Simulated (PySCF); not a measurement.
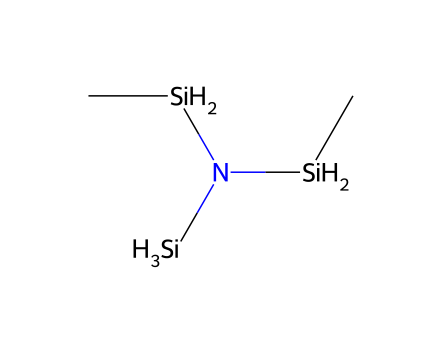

The computed structure is the end point of a GFN2-xTB optimisation. No frequency run is at hand to confirm it as a minimum. Level of theory: PBE0/pcSseg-1, gas phase (PySCF 2.14.0).

**What is the HOMO energy (Kohn–Sham orbital)?**

−7.21 eV.

**Estimate the LUMO energy (Kohn–Sham orbital).**

0.33 eV.

**Estimate the dipole moment.**

0.61 D.

The geometry is semi-empirical. Around Si such bond lengths and angles can be off by a tenth of an ångström or more and by several degrees, and values that hang on the shape move with them.

The PBE0/pcSseg-1 NMR shielding run behind this (19 atoms in its input) took 30 s of wall time on one thread (processor not recorded).
